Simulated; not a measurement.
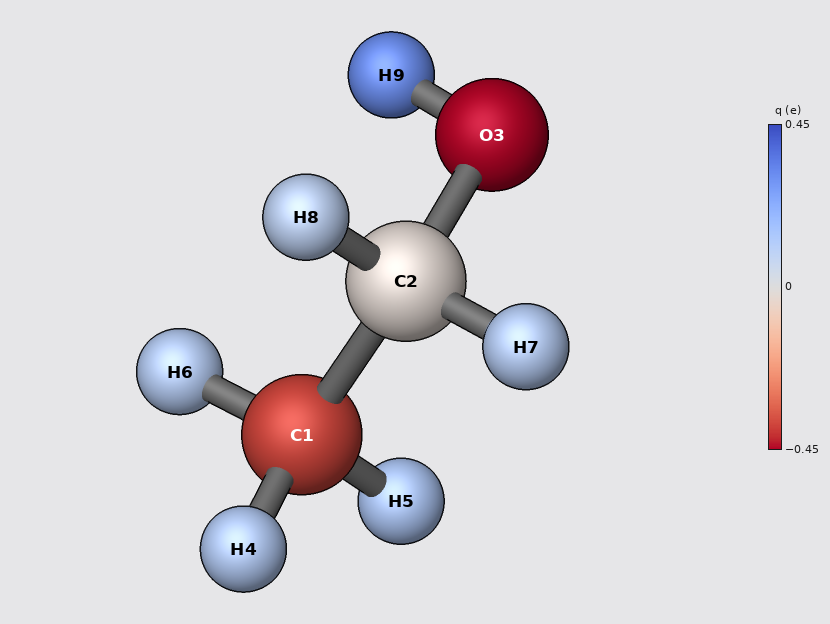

Atoms are coloured by their Mulliken charges. The computed structure is the end point of a PBE0-D4/def2-TZVP optimisation. No frequency run is at hand to confirm it as a minimum. Method: RKS PBE0-D4/def2-TZVP.

Give the Mulliken charges atom by atom.

| atom | value (e) |
| --- | --- |
| C1 | −0.38 |
| C2 | −0.02 |
| O3 | −0.45 |
| H4 | 0.11 |
| H5 | 0.13 |
| H6 | 0.11 |
| H7 | 0.11 |
| H8 | 0.09 |
| H9 | 0.30 |

Mulliken values depend strongly on the basis set and can even reverse the polarity of a bond.

Run time: the PBE0-D4/def2-TZVP relaxation behind this (9 atoms in its input) took 1.5 s (wall time) on 4 threads of AMD EPYC 9R45. The host was shared, and the program was a development build.
